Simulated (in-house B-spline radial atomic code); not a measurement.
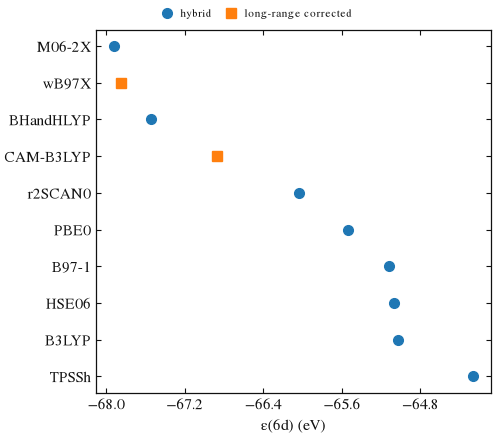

System: the livermorium ion Lv⁴⁺, configuration [Rn] 5f14 6d10 7s2. All runs are scalar-relativistic, spin-polarised and spherical, computed with an in-house B-spline radial code (spin-free X2C). The plot shows the eigenvalue (eV) of the 6d orbital by 10 methods.

### Rank the methods.

The deepest is M06-2X (−67.92) and the shallowest TPSSh (−64.27), a spread of 3.66 eV. In order (eV): M06-2X (−67.92), wB97X (−67.85), BHandHLYP (−67.54), CAM-B3LYP (−66.87), r2SCAN0 (−66.04), PBE0 (−65.54), B97-1 (−65.12), HSE06 (−65.07), B3LYP (−65.03), TPSSh (−64.27).

Cost: 10 timed runs behind this took 0.52 to 3.8 s of wall time each (median 0.69 s), on one thread (processor not recorded).
